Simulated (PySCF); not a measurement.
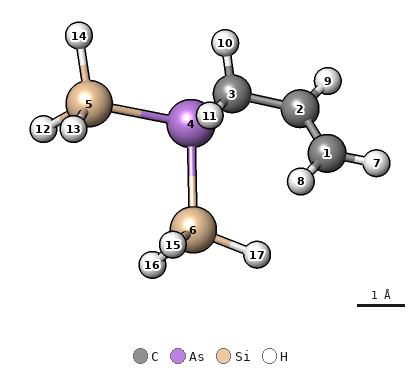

**Figure 1.** The input geometry (ball-and-stick view, seen at a tilt; atoms are numbered from 1 in the order of the input). Bond lengths as drawn: As–C 2.01 Å, As–Si 2.32 Å, C–C 1.32 to 1.48 Å, C–H 1.08 to 1.10 Å and H–Si 1.47 Å.

**C3H11AsSi2: spin–spin coupling calculation**

C3H11AsSi2, SMILES C=CC[As]([SiH3])[SiH3], computed with PBE0/6-311G** indirect spin-spin coupling, non-relativistic, gas phase (PySCF 2.14.0).

The geometry comes from this level: GFN2-xTB. Figures and captions count atoms from 1; the log counts them from 0 in places.

## The program's output
```
coarse grid: 62888 points
cycle   1  E = -2935.0595018423  dE = -2.095e+00  |g| = 1.587e+00  |ddm| = 3.156e+00
cycle   2  E = -2935.0539912291  dE =  5.511e-03  |g| = 8.213e-01  |ddm| = 6.459e-01
cycle   3  E = -2935.0946855797  dE = -4.069e-02  |g| = 3.848e-01  |ddm| = 5.796e-01
cycle   4  E = -2935.1124421762  dE = -1.776e-02  |g| = 5.275e-02  |ddm| = 2.804e-01
cycle   5  E = -2935.1133127937  dE = -8.706e-04  |g| = 7.512e-03  |ddm| = 6.235e-02
cycle   6  E = -2935.1133236987  dE = -1.090e-05  |g| = 3.427e-03  |ddm| = 8.409e-03
cycle   7  E = -2935.1133268933  dE = -3.195e-06  |g| = 1.153e-03  |ddm| = 4.175e-03
final grid: 129648 points
cycle   8  E = -2935.1133855926  dE =  6.767e-07  |g| = 2.038e-03  |ddm| = 3.362e-03
cycle   9  E = -2935.1133830412  dE =  2.551e-06  |g| = 3.715e-03  |ddm| = 4.315e-03
cycle  10  E = -2935.1133867148  dE = -3.674e-06  |g| = 1.223e-04  |ddm| = 2.709e-03
cycle  11  E = -2935.1133867192  dE = -4.395e-09  |g| = 1.953e-05  |ddm| = 1.379e-04
cycle  12  E = -2935.1133867193  dE = -6.048e-11  |g| = 5.846e-06  |ddm| = 1.726e-05
```

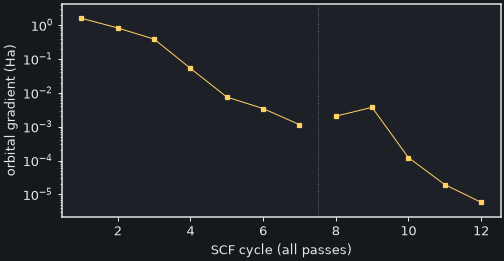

**Figure 2.** Convergence of the self-consistent field: orbital gradient against the SCF cycle. The dotted line marks the change from a coarse to the final integration grid. The first 7 cycles use a coarse grid, the final grid takes over at cycle 8, and the field converges after 12 cycles in all.

```
converged SCF energy = -2935.1133867193

Indirect spin-spin couplings (Hz)
  i      j    bonds     total        FC       PSO       DSO        SD
  0 C    1 C    1     76.817    85.705    -9.069     0.182         -
  0 C    2 C    2     -0.095     0.131    -0.229     0.003         -
  0 C    4 Si   4     -0.173    -0.245    -0.023     0.043     0.052
  0 C    6 H    1    146.195   145.056     0.488     0.652         -
  0 C    7 H    1    140.496   139.292     0.478     0.726         -
  0 C    8 H    2     -0.141     1.483    -1.179    -0.445         -
  0 C    9 H    3      7.317     7.418     0.253    -0.354         -
  0 C   10 H    3      6.270     6.492    -0.366     0.143         -
  0 C   11 H    5      0.209     0.348     0.114    -0.254         -
  0 C   14 H    5      0.220     0.182    -0.080     0.118         -
  0 C   15 H    5      0.297     0.428     0.108    -0.240         -
  0 C   16 H    5      0.777     0.601    -0.108     0.284         -
  1 C    2 C    1     41.738    43.082    -1.639     0.296         -
  1 C    4 Si   3     -6.039    -6.009    -0.046     0.055    -0.038
  1 C    5 Si   3     -0.395    -0.433     0.030    -0.015     0.024
  1 C    6 H    2     -1.751    -0.032    -1.270    -0.449         -
  1 C    7 H    2     -3.027    -1.224    -1.410    -0.393         -
  1 C    8 H    1    140.377   139.139     0.223     1.015         -
  1 C    9 H    2     -7.292    -7.273    -0.085     0.066         -
  1 C   10 H    2     -4.533    -4.315    -0.279     0.061         -
  1 C   11 H    4      1.553     1.755     0.141    -0.343         -
  1 C   12 H    4     -0.310    -0.241     0.065    -0.135         -
  1 C   13 H    4     -0.347    -0.258     0.084    -0.173         -
  1 C   15 H    4     -0.283    -0.106     0.131    -0.308         -
  1 C   16 H    4      0.281     0.137    -0.056     0.200         -
  2 C    4 Si   2      1.690     1.511     0.142    -0.012     0.051
  2 C    5 Si   2      2.389     2.160     0.183    -0.007     0.053
  2 C    6 H    3     13.064    13.119     0.309    -0.364         -
  2 C    7 H    3      8.463     8.449    -0.166     0.180         -
  2 C    8 H    2      4.235     4.307    -0.074     0.002         -
  2 C    9 H    1    129.313   127.233     0.808     1.272         -
  2 C   10 H    1    128.109   126.115     0.664     1.329         -
  2 C   11 H    3      6.611     6.909     0.135    -0.434         -
  2 C   12 H    3      2.537     2.447    -0.075     0.165         -
  2 C   13 H    3      0.411     0.374    -0.041     0.078         -
  2 C   14 H    3      2.758     2.677    -0.089     0.170         -
  2 C   15 H    3      5.405     5.714     0.134    -0.443         -
  2 C   16 H    3     -0.248    -0.224    -0.008    -0.016         -
  4 Si   5 Si   2     -5.668    -5.637     0.025    -0.005    -0.052
  4 Si   6 H    5      0.170     0.124    -0.125     0.197    -0.026
  4 Si   7 H    5      0.305     0.244    -0.043     0.085     0.019
  4 Si   8 H    4      0.319     0.217    -0.141     0.249    -0.007
  4 Si   9 H    3     -0.912    -0.971     0.073    -0.068     0.054
  4 Si  10 H    3     -3.219    -3.221     0.106    -0.160     0.057
  4 Si  11 H    1   -173.548  -173.711     0.495    -0.329    -0.003
  4 Si  12 H    1   -171.184  -171.366     0.524    -0.342     0.001
  4 Si  13 H    1   -174.113  -174.276     0.484    -0.331     0.011
  4 Si  14 H    3     -4.549    -4.570     0.042    -0.064     0.042
  4 Si  15 H    3     -0.401    -0.462     0.021    -0.002     0.042
  4 Si  16 H    3    -10.497   -10.699    -0.121     0.319     0.003
  5 Si   7 H    5     -0.310    -0.280     0.086    -0.160     0.045
  5 Si   8 H    4      0.303     0.205    -0.074     0.138     0.033
  5 Si   9 H    3     -7.613    -7.782    -0.185     0.344     0.011
  5 Si  10 H    3     -4.893    -4.895     0.093    -0.154     0.063
  5 Si  11 H    3      0.102     0.026     0.018     0.016     0.042
  5 Si  12 H    3     -5.244    -5.266     0.048    -0.070     0.044
  5 Si  13 H    3    -10.647   -10.849    -0.118     0.318     0.002
  5 Si  14 H    1   -169.452  -169.625     0.532    -0.364     0.005
  5 Si  15 H    1   -170.772  -170.916     0.481    -0.343     0.006
  5 Si  16 H    1   -182.649  -182.844     0.568    -0.355    -0.017
  6 H    7 H    2     -2.159    -2.088     3.190    -3.261         -
  6 H    8 H    3      9.546     9.752     0.222    -0.429         -
  6 H    9 H    4     -1.572    -1.443     1.333    -1.462         -
  6 H   10 H    4     -0.539    -0.417     1.241    -1.364         -
  6 H   11 H    6     -0.468    -0.048     0.528    -0.948         -
  6 H   13 H    6     -0.267     0.029     0.530    -0.826         -
  6 H   15 H    6     -0.337     0.062     0.530    -0.928         -
  6 H   16 H    6      0.436     0.090    -0.092     0.438         -
  7 H    8 H    3     14.181    14.932     2.274    -3.024         -
  7 H    9 H    4     -2.158    -2.131     1.055    -1.082         -
  7 H   11 H    6     -0.624    -0.195     0.339    -0.768         -
  7 H   13 H    6     -0.260     0.019     0.322    -0.601         -
  7 H   14 H    6      0.701     0.139    -0.909     1.471         -
  7 H   15 H    6     -0.212     0.280     0.340    -0.832         -
  7 H   16 H    6      0.775     0.291    -0.541     1.024         -
  8 H    9 H    3      5.558     5.073     0.176     0.309         -
  8 H   10 H    3     10.292    10.441     2.196    -2.346         -
  8 H   11 H    5     -0.629     0.053     0.583    -1.265         -
  8 H   12 H    5     -0.216     0.172     0.629    -1.018         -
  8 H   13 H    5     -0.267    -0.003     0.347    -0.611         -
  8 H   14 H    5     -0.273     0.036     0.715    -1.024         -
  8 H   15 H    5     -0.721    -0.090     0.613    -1.244         -
  9 H   10 H    2    -10.262   -11.127     1.932    -1.067         -
  9 H   11 H    4     -1.307    -0.453     0.606    -1.460         -
  9 H   13 H    4      0.492    -0.041    -0.678     1.210         -
  9 H   14 H    4     -0.573    -0.324     0.684    -0.933         -
  9 H   15 H    4      0.904     1.878     0.902    -1.875         -
  9 H   16 H    4     -0.756    -0.237     0.887    -1.406         -
 10 H   11 H    4     -0.904    -0.134     0.482    -1.252         -
 10 H   12 H    4      0.736    -0.075    -1.075     1.886         -
 10 H   14 H    4      0.820    -0.019    -1.131     1.970         -
 10 H   15 H    4     -0.651     0.090     0.464    -1.206         -
 10 H   16 H    4     -0.186    -0.088     0.087    -0.185         -
 11 H   12 H    2     -0.822    -0.105     0.780    -1.496         -
 11 H   13 H    2     -3.678    -2.934     0.823    -1.567         -
 11 H   14 H    4     -0.205    -0.066     0.122    -0.260         -
 11 H   15 H    4      0.417    -0.007    -0.328     0.752         -
 11 H   16 H    4     -1.179    -0.461     0.513    -1.231         -
 12 H   13 H    2      0.506     1.173     0.733    -1.400         -
 12 H   14 H    4      0.575    -0.174    -0.644     1.392         -
 12 H   16 H    4     -0.771    -0.163     0.464    -1.072         -
 13 H   14 H    4     -0.834    -0.250     0.450    -1.033         -
 13 H   15 H    4     -1.213    -0.486     0.533    -1.260         -
 13 H   16 H    4      4.619     5.528     0.653    -1.562         -
 14 H   15 H    2     -1.639    -0.954     0.727    -1.412         -
 14 H   16 H    2      0.879     1.573     0.674    -1.368         -
 15 H   16 H    2     -3.271    -2.539     0.770    -1.502         -
```

The run was set up as follows.

## Input file
```
{"job": {"kind": "j", "xc": "PBE0", "basis": "6-311G**"}, "charge": 0, "multiplicity": 1}
C     -1.715200     0.947815     1.949840
C     -1.479213    -0.277985     1.513723
C     -0.168579    -0.753199     1.006739
As    -0.246183    -0.964201    -0.994638
Si     2.025145    -1.375258    -1.261633
Si    -0.213869     1.300142    -1.506800
H     -2.689750     1.256600     2.287735
H     -0.934818     1.690827     1.995469
H     -2.283778    -1.005736     1.479811
H      0.066698    -1.736725     1.427670
H      0.629702    -0.057787     1.279490
H      2.391646    -1.389214    -2.682183
H      2.907922    -0.406903    -0.590745
H      2.358799    -2.694664    -0.702502
H      0.795718     2.066170    -0.757874
H      0.066570     1.501068    -2.933951
H     -1.517808     1.911081    -1.221138
```

The first line tells a small driver script what to run in PySCF; the rest is the geometry in Å.

Command:
```bash
OMP_NUM_THREADS=1 python <driver script> task.json out
```

## Key numbers

- outcome: converged
- total energy: −2935.113387 hartree
- HOMO: −7.00 eV
- LUMO: −0.37 eV
- dipole moment: 0.93 D
- hardware: 1 CPU thread, shared host
- wall time: 92 s
- peak memory: 1 GiB

## Notes

Settings noted for this run: PBE0/6-311G**. Spin–orbit coupling is left out, which matters for the heavy atoms.

Hardware used: one thread of Intel Xeon Platinum 8259CL. The machine was shared with other jobs.
